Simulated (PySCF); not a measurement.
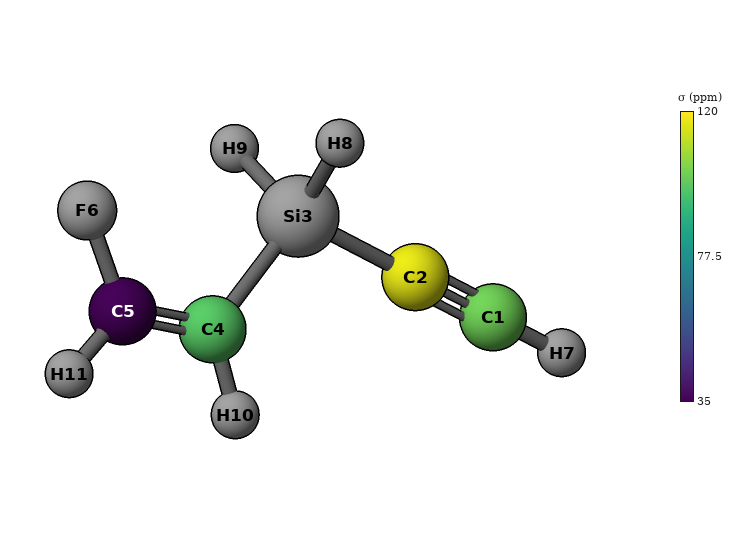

Atoms are coloured by their isotropic NMR shieldings (C only, the others grey). The computed structure is the end point of a PBE0-D3(BJ)/def2-SVP optimisation. No frequency run is at hand to confirm it as a minimum. Properties computed with GIAO PBE0/aug-cc-pVDZ NMR shielding, non-relativistic, gas phase (PySCF 2.14.0).

> Which C atom is the most shielded (lowest chemical shift)?

C2 (116.4 ppm).

> Which C atom is the least shielded (highest chemical shift)?

C5 (35.8 ppm).

> How wide is the range of C shifts?

80.6 ppm.

List the isotropic NMR shieldings of the C atoms.

```tsv
atom	σ (ppm)
C1	101.6
C2	116.4
C4	97.8
C5	35.8
```

Timing: the PBE0/aug-cc-pVDZ NMR shielding run behind this (11 atoms in its input) took 21 s of wall time on one thread of Arm Neoverse V1, with a peak memory of 0.88 GiB. The host was shared with other jobs, which can slow a run.
